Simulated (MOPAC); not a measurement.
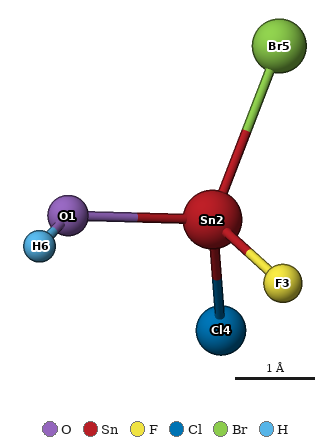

**Figure 1.** The input geometry (ball-and-stick view, seen at a tilt; atoms are numbered from 1 in the order of the input). Sticks mark near contacts. Bond lengths as drawn: Br–Sn 2.44 Å, Cl–Sn 2.36 Å, F–Sn 1.87 Å, H–O 0.94 Å and O–Sn 1.99 Å.

## Frequency calculation of SnHBrClOF

- system: SnHBrClOF, SMILES [OH][Sn]([F])([Cl])[Br]
- method: AM1, closed shell (MOPAC 23.2.5)

The geometry was optimised with AM1.

## Input file (job.mop)
```
am1 thermo(298,398,100) force threads=1 aux(precision=6)
BrClFHOSn frequencies
[OH][Sn]([F])([Cl])[Br]
O -0.229727 1 -0.006401 1 1.603560 1
Sn 0.039157 1 -0.101692 1 -0.363572 1
F 1.752229 1 -0.846953 1 -0.415010 1
Cl -1.489197 1 -1.608734 1 -1.356350 1
Br -0.118299 1 2.077705 1 -1.446309 1
H 0.271688 1 -0.357273 1 2.311154 1
```

Machine: 1 thread of Arm Neoverse V2, 128 GiB of memory available, shared host.

Launched with:
```bash
mopac job.mop
```

## What the program printed
```
MOPAC v23.2.5
AM1 CALCULATION RESULTS

 *  AM1        - The AM1 Hamiltonian to be used
 *  FORCE      - FORCE CALCULATION SPECIFIED
 *  THREADS=1  - MULTI-THREADING NOT USED
 *  AUX        - OUTPUT AUXILIARY INFORMATION
 *  THERMO     - THERMODYNAMIC QUANTITIES TO BE CALCULATED
am1 thermo(298,398,100) force threads=1 aux(precision=6)
 BrClFHOSn frequencies
 [OH][Sn]([F])([Cl])[Br]
   ATOM   CHEMICAL          X               Y               Z
  NUMBER   SYMBOL      (ANGSTROMS)     (ANGSTROMS)     (ANGSTROMS)

     1       O         -0.22972700  *  -0.00640100  *   1.60356000  *
     2      Sn          0.03915700  *  -0.10169200  *  -0.36357200  *
     3       F          1.75222900  *  -0.84695300  *  -0.41501000  *
     4      Cl         -1.48919700  *  -1.60873400  *  -1.35635000  *
     5      Br         -0.11829900  *   2.07770500  *  -1.44630900  *
     6       H          0.27168800  *  -0.35727300  *   2.31115400  *

          CARTESIAN COORDINATES

    NO.       ATOM           X           Y           Z

     1         O         -0.2297     -0.0064      1.6036
     2        Sn          0.0392     -0.1017     -0.3636
     3         F          1.7522     -0.8470     -0.4150
     4        Cl         -1.4892     -1.6087     -1.3563
     5        Br         -0.1183      2.0777     -1.4463
     6         H          0.2717     -0.3573      2.3112

           Empirical Formula: H O Sn F Cl Br  =     6 atoms

      MOLECULAR POINT GROUP   :   C1

      RHF CALCULATION, NO. OF DOUBLY OCCUPIED LEVELS = 16

          HEAT OF FORMATION =    -161.089888 KCALS/MOLE

          CARTESIAN COORDINATE DERIVATIVES

   NUMBER  ATOM         X            Y            Z

     1       O      0.001966     0.000496     0.001901
     2      Sn     -0.001160     0.002027    -0.002134
     3       F     -0.000718    -0.003187    -0.000078
     4      Cl     -0.001470     0.000375    -0.000624
     5      Br      0.000355     0.000804     0.000875
     6       H      0.001027    -0.000515     0.000060

 DIPOLE           X         Y         Z       TOTAL
 POINT-CHG.     0.417    -0.442    -0.997     1.167
 HYBRID        -1.171     1.582     0.576     2.050
 SUM           -0.754     1.140    -0.420     1.430

          GRADIENT NORM =   0.00583

          MOLECULAR WEIGHT =  270.05

          ROTATIONAL CONSTANTS IN CM(-1)

          A =    0.06238518   B =    0.03117380   C =    0.02574694

           PRINCIPAL MOMENTS OF INERTIA IN UNITS OF 10**(-40)*GRAM-CM**2

          A =      448.7083   B =      897.9577   C =     1087.2262

          ORIENTATION OF MOLECULE IN FORCE CALCULATION

    NO.       ATOM         X         Y         Z

     1          O      -2.2738    0.3338    0.3061
     2         Sn      -0.2861    0.3338    0.3061
     3          F       0.0323    2.1753    0.3061
     4         Cl       0.5619   -0.5969    2.3080
     5         Br       0.6597   -0.8279   -1.6182
     6          H      -2.8894    1.0289    0.4205

    FIRST DERIVATIVES WILL BE USED IN THE CALCULATION OF SECOND DERIVATIVES

          ESTIMATED TIME TO COMPLETE CALCULATION =        0.14 SECONDS

    FOR POINT-GROUP C1   THERE ARE   1 UNIQUE SYMMETRY FUNCTIONS.

 STEP:   1 TIME =     0.00 SECS, INTEGRAL =      0.00 TIME LEFT: 172799.99
 STEP:   2 TIME =     0.00 SECS, INTEGRAL =      0.01 TIME LEFT: 172799.99
 STEP:   3 TIME =     0.00 SECS, INTEGRAL =      0.01 TIME LEFT: 172799.98
 STEP:   4 TIME =     0.00 SECS, INTEGRAL =      0.02 TIME LEFT: 172799.98
 STEP:   5 TIME =     0.00 SECS, INTEGRAL =      0.02 TIME LEFT: 172799.98
 STEP:   6 TIME =     0.00 SECS, INTEGRAL =      0.02 TIME LEFT: 172799.97
 STEP:   7 TIME =     0.00 SECS, INTEGRAL =      0.03 TIME LEFT: 172799.97
 STEP:   8 TIME =     0.00 SECS, INTEGRAL =      0.03 TIME LEFT: 172799.96
 STEP:   9 TIME =     0.00 SECS, INTEGRAL =      0.04 TIME LEFT: 172799.96
 STEP:  10 TIME =     0.00 SECS, INTEGRAL =      0.04 TIME LEFT: 172799.96
 STEP:  11 TIME =     0.00 SECS, INTEGRAL =      0.04 TIME LEFT: 172799.96
 STEP:  12 TIME =     0.00 SECS, INTEGRAL =      0.04 TIME LEFT: 172799.96
 STEP:  13 TIME =     0.00 SECS, INTEGRAL =      0.04 TIME LEFT: 172799.95
 STEP:  14 TIME =     0.00 SECS, INTEGRAL =      0.05 TIME LEFT: 172799.95
 STEP:  15 TIME =     0.00 SECS, INTEGRAL =      0.05 TIME LEFT: 172799.95
 STEP:  16 TIME =     0.00 SECS, INTEGRAL =      0.05 TIME LEFT: 172799.95
 STEP:  17 TIME =     0.00 SECS, INTEGRAL =      0.05 TIME LEFT: 172799.94
 STEP:  18 TIME =     0.00 SECS, INTEGRAL =      0.05 TIME LEFT: 172799.94

(To convert to Hartree/Bohr^2, multiply by (10^(-21) x N x a0^2)/(4.184 x 627.51) =  0.0642)

           FORCE MATRIX IN MILLIDYNES/ANGSTROM

                  O  1      Sn  2       F  3      Cl  4      Br  5       H  6
 ------------------------------------------------------------------------------
     O    1   9.608858
    Sn    2   3.077135   7.323305
     F    3   0.104400   4.761175   4.778167
    Cl    4   0.073681   1.199472   0.080192   1.259667
    Br    5   0.076325   1.094549   0.085564   0.068217   1.166437
     H    6   7.588734   0.437896   0.033454   0.013778   0.014562   7.675378

          HEAT OF FORMATION =    -161.089888 KCALS/MOLE

          ZERO POINT ENERGY       9.649 KCAL/MOL

           NORMAL COORDINATE ANALYSIS (Total motion = 1 Angstrom)

   Root No.       1         2         3         4         5         6         7         8

                 1 A       2 A       3 A       4 A       5 A       6 A       7 A       8 A

                  73.9      94.6     116.0     132.9     138.1     199.4     206.6     279.2

           1    0.0528   -0.0121   -0.0523   -0.0332   -0.0286    0.0270   -0.0184   -0.0592
           2   -0.1502    0.0338    0.1994   -0.0242   -0.1321    0.0482    0.0240   -0.0148
           3   -0.0135    0.2705   -0.0256    0.0636   -0.0961   -0.0828   -0.1118    0.0406
           4    0.0470   -0.0119   -0.0362   -0.0338   -0.0361    0.0239   -0.0198   -0.0464
           5   -0.0422   -0.0062   -0.0593    0.0023    0.0023   -0.0305    0.0209    0.0514
           6    0.0151   -0.0059    0.0119   -0.0290    0.0136   -0.0267    0.0445   -0.1648
           7    0.1139    0.0278    0.0286    0.1184    0.2232   -0.0408   -0.0035    0.0214
           8   -0.0533   -0.0129   -0.0733   -0.0244   -0.0428   -0.0210    0.0197    0.0461
           9   -0.0160   -0.1976   -0.0144    0.1531   -0.1327   -0.0321   -0.0642    0.0268
          10   -0.1317   -0.0649    0.0672    0.0075    0.0505   -0.0012    0.0285    0.1922
          11    0.1385   -0.0403    0.0675    0.0583   -0.0198    0.0040   -0.0298   -0.2135
          12    0.1754   -0.0021    0.0331   -0.0294   -0.0366   -0.0077    0.0284    0.4671
          13   -0.0486    0.0420    0.0258    0.0261   -0.0140   -0.0315    0.0220   -0.0086
          14    0.0471    0.0228    0.0305   -0.0170    0.0448    0.0395   -0.0257    0.0105
          15   -0.0952   -0.0024   -0.0206   -0.0001    0.0505    0.0584   -0.0490    0.0240
          16   -0.0314    0.0241    0.1366   -0.0584   -0.1656    0.0625   -0.0519   -0.0784
          17   -0.2469    0.0473    0.4074   -0.1304   -0.2255   -0.0502   -0.1300   -0.0108
          18    0.1103    0.3847   -0.2478    0.5701   -0.2831    0.7068    0.6391   -0.0828

   Root No.       9        10        11        12

                 9 A      10 A      11 A      12 A

                 423.3     676.1     704.3    3705.1

           1    0.1704    0.1978    0.0511    0.0408
           2    0.0815   -0.0523   -0.0060   -0.0426
           3    0.0144   -0.0088   -0.0020   -0.0070
           4   -0.0190   -0.0328   -0.0268   -0.0001
           5   -0.0060    0.0086   -0.1080   -0.0001
           6   -0.0013    0.0007    0.0001   -0.0000
           7   -0.0118    0.0026    0.1170   -0.0001
           8   -0.0102   -0.0223    0.6663   -0.0001
           9    0.0031   -0.0007    0.0005   -0.0000
          10    0.0035    0.0006    0.0002   -0.0000
          11    0.0029   -0.0016    0.0025    0.0000
          12    0.0019    0.0016   -0.0025   -0.0000
          13    0.0021    0.0000   -0.0001   -0.0000
          14    0.0006   -0.0006    0.0012    0.0000
          15   -0.0010   -0.0006    0.0011    0.0000
          16   -0.5264    0.6461    0.1379   -0.6334
          17   -0.5447    0.3463    0.0713    0.6858
          18   -0.1222    0.0621    0.0093    0.1129

           MASS-WEIGHTED COORDINATE ANALYSIS (NORMAL COORDINATES)

   Root No.       1         2         3         4         5         6         7         8

                 1 A       2 A       3 A       4 A       5 A       6 A       7 A       8 A

                  73.9      94.6     116.0     132.9     138.1     199.4     206.6     279.2

           1    0.0967   -0.0306   -0.1419   -0.1040   -0.0706    0.0892   -0.0615   -0.0618
           2   -0.2752    0.0852    0.5413   -0.0758   -0.3261    0.1590    0.0802   -0.0154
           3   -0.0248    0.6819   -0.0695    0.1992   -0.2373   -0.2730   -0.3731    0.0424
           4    0.2347   -0.0816   -0.2673   -0.2884   -0.2431    0.2150   -0.1801   -0.1320
           5   -0.2106   -0.0426   -0.4385    0.0198    0.0156   -0.2741    0.1899    0.1463
           6    0.0754   -0.0403    0.0876   -0.2478    0.0913   -0.2400    0.4041   -0.4686
           7    0.2274    0.0762    0.0846    0.4042    0.6006   -0.1468   -0.0128    0.0243
           8   -0.1064   -0.0354   -0.2169   -0.0833   -0.1151   -0.0755    0.0715    0.0525
           9   -0.0319   -0.5428   -0.0427    0.5227   -0.3571   -0.1154   -0.2335    0.0305
          10   -0.3593   -0.2434    0.2717    0.0350    0.1855   -0.0059    0.1416    0.2987
          11    0.3779   -0.1511    0.2726    0.2719   -0.0727    0.0198   -0.1480   -0.3319
          12    0.4784   -0.0080    0.1337   -0.1372   -0.1345   -0.0376    0.1408    0.7260
          13   -0.1992    0.2363    0.1567    0.1828   -0.0770   -0.2322    0.1639   -0.0200
          14    0.1928    0.1283    0.1852   -0.1192    0.2472    0.2912   -0.1914    0.0244
          15   -0.3897   -0.0133   -0.1249   -0.0010    0.2784    0.4304   -0.3656    0.0561
          16   -0.0144    0.0153    0.0931   -0.0459   -0.1026    0.0518   -0.0434   -0.0205
          17   -0.1136    0.0299    0.2776   -0.1026   -0.1398   -0.0416   -0.1088   -0.0028
          18    0.0507    0.2434   -0.1688    0.4483   -0.1755    0.5852    0.5351   -0.0217

   Root No.       9        10        11        12

                 9 A      10 A      11 A      12 A

                 423.3     676.1     704.3    3705.1

           1    0.6167    0.6779    0.0639    0.1676
           2    0.2951   -0.1791   -0.0074   -0.1750
           3    0.0522   -0.0303   -0.0025   -0.0288
           4   -0.1878   -0.3058   -0.0911   -0.0011
           5   -0.0592    0.0799   -0.3679   -0.0008
           6   -0.0132    0.0065    0.0004   -0.0001
           7   -0.0467    0.0099    0.1595   -0.0003
           8   -0.0402   -0.0832    0.9079   -0.0004
           9    0.0123   -0.0026    0.0007   -0.0000
          10    0.0188    0.0031    0.0003   -0.0001
          11    0.0156   -0.0081    0.0047    0.0000
          12    0.0105    0.0080   -0.0047   -0.0001
          13    0.0169    0.0000   -0.0004   -0.0000
          14    0.0049   -0.0047    0.0033    0.0000
          15   -0.0078   -0.0045    0.0031    0.0000
          16   -0.4783    0.5557    0.0433   -0.6532
          17   -0.4948    0.2978    0.0224    0.7073
          18   -0.1110    0.0534    0.0029    0.1164

          DESCRIPTION OF VIBRATIONS

 VIBRATION          1    1A          ATOM PAIR     ENERGY CONTRIBUTION    RADIAL
 FREQUENCY            73.89         O 1 -- Sn2         +71.7% (338.8%)     57.2%
 TRANSITION DIPOLE   0.8353         Sn2 -- Cl4         +10.3% (128.3%)      1.2%
 TRAVEL (Ang.)       0.2502         Sn2 -- Br5          +8.6% (117.3%)      0.0%
 REDUCED MASS       14.5759         Sn2 -- F 3          +5.2% ( 91.0%)     45.9%
 EFFECTIVE MASS    189.2638
 FORCE CONSTANT      0.0469

 VIBRATION          2    2A          ATOM PAIR     ENERGY CONTRIBUTION    RADIAL
 FREQUENCY            94.58         O 1 -- Sn2         +72.8% (183.7%)      0.5%
 TRANSITION DIPOLE   0.1557         O 1 -- H 6         +13.6% ( 79.3%)      7.9%
 TRAVEL (Ang.)       0.3451         Sn2 -- F 3          +9.9% ( 67.6%)      0.4%
 REDUCED MASS        5.9870         Sn2 -- Br5          +2.2% ( 31.6%)      0.3%
 EFFECTIVE MASS     46.8269
 FORCE CONSTANT      0.0316

 VIBRATION          3    3A          ATOM PAIR     ENERGY CONTRIBUTION    RADIAL
 FREQUENCY           116.04         O 1 -- Sn2         +79.2% (402.9%)      1.6%
 TRANSITION DIPOLE   1.0321         Sn2 -- Cl4          +8.2% (129.9%)      0.3%
 TRAVEL (Ang.)       0.2214         Sn2 -- Br5          +7.8% (126.9%)      0.2%
 REDUCED MASS       11.8518         O 1 -- H 6          +2.7% ( 73.8%)     97.7%
 EFFECTIVE MASS    229.3881
 FORCE CONSTANT      0.0940

 VIBRATION          4    4A          ATOM PAIR     ENERGY CONTRIBUTION    RADIAL
 FREQUENCY           132.93         Sn2 -- F 3         +35.9% ( 95.4%)      0.0%
 TRANSITION DIPOLE   0.7676         O 1 -- H 6         +21.5% ( 73.9%)      1.2%
 TRAVEL (Ang.)       0.2727         Sn2 -- Br5         +16.3% ( 64.3%)      1.0%
 REDUCED MASS        6.8231         O 1 -- Sn2         +13.2% ( 57.9%)     14.0%
 EFFECTIVE MASS     48.4304         Sn2 -- Cl4         +13.1% ( 57.6%)      6.8%
 FORCE CONSTANT      0.0710

 VIBRATION          5    5A          ATOM PAIR     ENERGY CONTRIBUTION    RADIAL
 FREQUENCY           138.10         O 1 -- Sn2         +61.9% (156.1%)     11.7%
 TRANSITION DIPOLE   1.7539         Sn2 -- F 3         +17.2% ( 82.3%)      0.0%
 TRAVEL (Ang.)       0.2541         O 1 -- H 6          +8.3% ( 57.0%)     70.5%
 REDUCED MASS        7.5625         Sn2 -- Br5          +6.5% ( 50.7%)     32.2%
 EFFECTIVE MASS     65.6706
 FORCE CONSTANT      0.0850

 VIBRATION          6    6A          ATOM PAIR     ENERGY CONTRIBUTION    RADIAL
 FREQUENCY           199.42         Sn2 -- Br5         +35.8% ( 82.0%)     97.4%
 TRANSITION DIPOLE   0.9113         O 1 -- H 6         +27.4% ( 71.7%)      0.0%
 TRAVEL (Ang.)       0.1643         O 1 -- Sn2         +13.7% ( 50.8%)      7.7%
 REDUCED MASS       12.5265         Sn2 -- Cl4         +13.6% ( 50.6%)      0.3%
 EFFECTIVE MASS     58.8121
 FORCE CONSTANT      0.2935

 VIBRATION          7    7A          ATOM PAIR     ENERGY CONTRIBUTION    RADIAL
 FREQUENCY           206.55         Sn2 -- Br5         +29.4% ( 71.8%)     99.4%
 TRANSITION DIPOLE   1.6128         O 1 -- H 6         +25.5% ( 66.9%)      0.2%
 TRAVEL (Ang.)       0.1795         O 1 -- Sn2         +18.9% ( 57.6%)      2.2%
 REDUCED MASS       10.1334         Sn2 -- Cl4         +13.4% ( 48.5%)      0.2%
 EFFECTIVE MASS     52.4122         Sn2 -- F 3         +12.7% ( 47.3%)      1.7%
 FORCE CONSTANT      0.2547

 VIBRATION          8    8A          ATOM PAIR     ENERGY CONTRIBUTION    RADIAL
 FREQUENCY           279.18         Sn2 -- Cl4         +73.5% (100.4%)     99.5%
 TRANSITION DIPOLE   3.4352         Sn2 -- Br5          +8.8% ( 34.7%)     32.3%
 TRAVEL (Ang.)       0.0952         O 1 -- Sn2          +8.7% ( 34.6%)      1.7%
 REDUCED MASS       26.6350         Sn2 -- F 3          +7.5% ( 32.1%)      1.5%
 EFFECTIVE MASS     54.2041
 FORCE CONSTANT      1.2231

 VIBRATION          9    9A          ATOM PAIR     ENERGY CONTRIBUTION    RADIAL
 FREQUENCY           423.32         O 1 -- H 6         +49.1% ( 96.1%)      0.7%
 TRANSITION DIPOLE   1.1303         O 1 -- Sn2         +48.8% ( 95.7%)     83.3%
 TRAVEL (Ang.)       0.2007         Sn2 -- Cl4          +0.8% ( 12.1%)      8.6%
 REDUCED MASS        3.9541         Sn2 -- Br5          +0.8% ( 12.0%)      4.3%
 EFFECTIVE MASS     16.8706
 FORCE CONSTANT      0.4175

 VIBRATION         10   10A          ATOM PAIR     ENERGY CONTRIBUTION    RADIAL
 FREQUENCY           676.08         O 1 -- Sn2         +55.4% (103.1%)     93.4%
 TRANSITION DIPOLE   0.7449         O 1 -- H 6         +42.1% ( 89.8%)     79.4%
 TRAVEL (Ang.)       0.1381         Sn2 -- F 3          +1.1% ( 14.5%)      9.1%
 REDUCED MASS        5.2285         Sn2 -- Cl4          +0.7% ( 11.7%)     20.9%
 EFFECTIVE MASS     19.2152
 FORCE CONSTANT      1.4081

 VIBRATION         11   11A          ATOM PAIR     ENERGY CONTRIBUTION    RADIAL
 FREQUENCY           704.33         Sn2 -- F 3         +92.2% ( 99.6%)     99.9%
 TRANSITION DIPOLE   2.4283         O 1 -- Sn2          +3.0% ( 17.9%)     15.6%
 TRAVEL (Ang.)       0.0770         Sn2 -- Cl4          +2.2% ( 15.3%)      9.5%
 REDUCED MASS       16.1679         Sn2 -- Br5          +2.2% ( 15.3%)     14.2%
 EFFECTIVE MASS     28.1548
 FORCE CONSTANT      4.7256

 VIBRATION         12   12A          ATOM PAIR     ENERGY CONTRIBUTION    RADIAL
 FREQUENCY          3705.07         O 1 -- H 6         +99.6% (100.0%)     99.9%
 TRANSITION DIPOLE   0.7471         O 1 -- Sn2          +0.4% (  6.6%)     47.7%
 TRAVEL (Ang.)       0.1385
 REDUCED MASS        0.9482
 EFFECTIVE MASS      1.4050
 FORCE CONSTANT      7.6688

      SYMMETRY NUMBER FOR POINT-GROUP C1  =  1

          SYSTEM IS A GROUND STATE

 [OH][Sn]([F])([Cl])[Br]
 BrClFHOSn frequencies

          MOLECULE IS NOT LINEAR

          THERE ARE 12 GENUINE VIBRATIONS IN THIS SYSTEM
          THIS THERMODYNAMICS CALCULATION IS LIMITED TO
          MOLECULES WHICH HAVE NO INTERNAL ROTATIONS

                    CALCULATED THERMODYNAMIC PROPERTIES
                                          *
   TEMP. (K)   PARTITION FUNCTION   H.O.F.    ENTHALPY  HEAT CAPACITY ENTROPY
                                   KCAL/MOL   CAL/MOLE    CAL/K/MOL  CAL/K/MOL

 298.00  VIB.     0.3935D+03                  3544.5568    18.1880    23.7680
         ROT.     0.7466D+06                   888.2803     2.9808    29.8544
         INT.     0.2938D+09                  4432.8371    21.1688    53.6224
         TRA.     0.4290D+28                  1480.4672     4.9680    42.6771
         TOT.                     -161.090    5913.3043    26.1368    96.2995

 298.00  VIB.     0.3935D+03                  3544.5568    18.1880    23.7680
         ROT.     0.7466D+06                   888.2803     2.9808    29.8544
         INT.     0.2938D+09                  4432.8371    21.1688    53.6224
         TRA.     0.4290D+28                  1480.4672     4.9680    42.6771
         TOT.                     -161.090    5913.3043    26.1368    96.2995

 398.00  VIB.     0.2532D+04                  5434.8846    19.4910    29.2287
         ROT.     0.1152D+07                  1186.3609     2.9808    30.7170
         INT.     0.2918D+10                  6621.2455    22.4718    59.9457
         TRA.     0.6622D+28                  1977.2682     4.9680    44.1146
         TOT.                     -158.405    8598.5138    27.4398   104.0603

   *: NOTE: HEATS OF FORMATION ARE RELATIVE TO THE
            ELEMENTS IN THEIR STANDARD STATE AT 298K
              (=  Standard Enthalpy of Formation).

            Hvib:  Zero-point energy is not included.
                   frequencies of less than zero cm-1 are not included.
            Hrot = (3/2)RT
            Htra = (3/2)RT + pV = (5/2)RT

            Heat capacity is Cp, not Cv

           FORCE CONSTANT IN CARTESIAN COORDINATES (Millidynes/A)

    ATOM   CHEMICAL       X               Y               Z
   NUMBER   SYMBOL  FORCE CONSTANT  FORCE CONSTANT  FORCE CONSTANT

      1       O        6.288989        4.324656        0.257674
      2      Sn        4.313533        5.577759        1.946140
      3       F        0.270624        4.635267        0.144279
      4      Cl        0.225847        0.271382        0.923457
      5      Br        0.241384        0.341660        0.746909
      6       H        3.587429        4.129198        0.130910

 *                    *
 * JOB ENDED NORMALLY *
 *                    *

 TOTAL JOB TIME:             0.08 SECONDS

 == MOPAC DONE ==
```

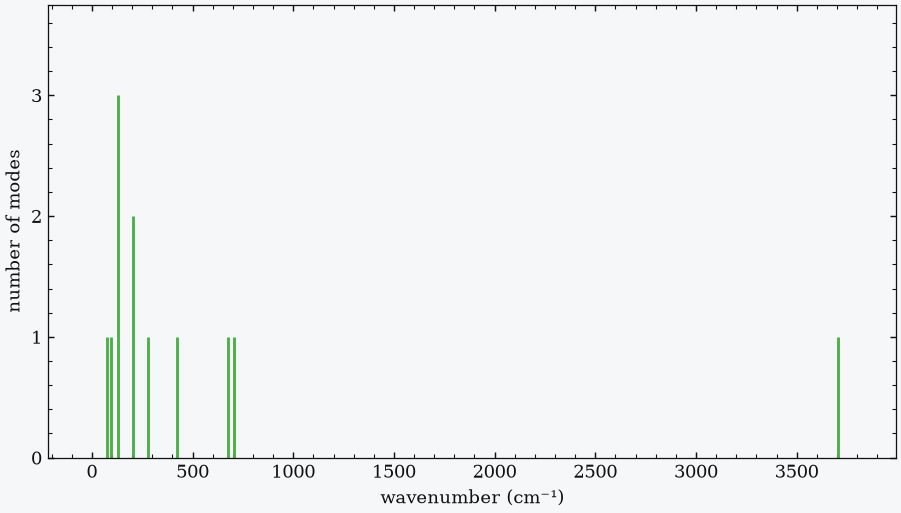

**Figure 2.** Harmonic vibrational wavenumbers from the force constants; neighbouring modes closer than 17 cm⁻¹ are counted in one stick. 12 modes from 74 to 3705 cm⁻¹, none imaginary.

## Summary

- outcome: converged
- heat of formation: −161.09 kcal/mol
- basis functions: 21
- zero-point energy: 0.015376 hartree
- wavenumbers, lowest and highest: 74 and 3705 cm⁻¹
- peak memory: 0.071 GiB

## Notes

MOPAC's energies along a path are heats of formation.
